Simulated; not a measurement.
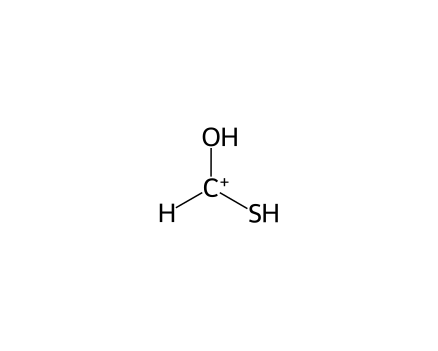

The drawing above gives the connectivity. State: charge +1, singlet. Computed geometry: PBE0-D4/def2-TZVP optimisation. No frequency run is at hand to confirm it as a minimum.

What does the molecule look like in three dimensions?

It has 6 atoms: 1 carbon, 3 hydrogen, 1 oxygen and 1 sulfur (CH₃OS⁺). Its SMILES string is `O[CH+]S`. It has no ring. Among its groups: thiol. The point group is Cs. All atoms lie on one plane. Coordination: 1 O bent; 1 C trigonal planar; 1 S bent.

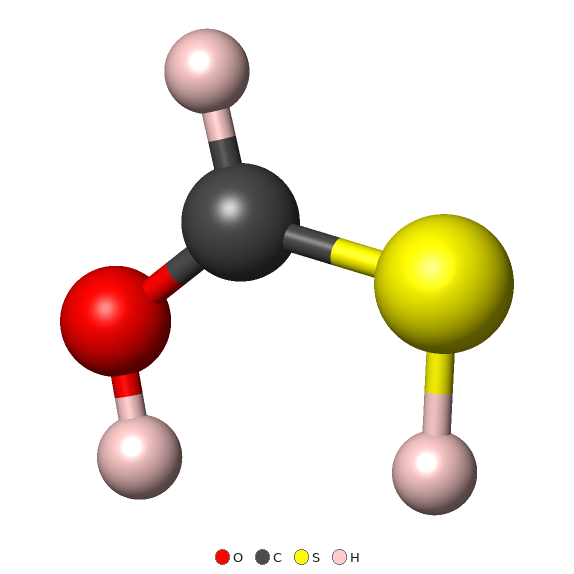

Timing: the PBE0-D4/def2-TZVP relaxation behind this (6 atoms in its input) took 14 s of wall time on 2 threads of Arm Neoverse V1. The host was shared with other jobs. The program was a development build.
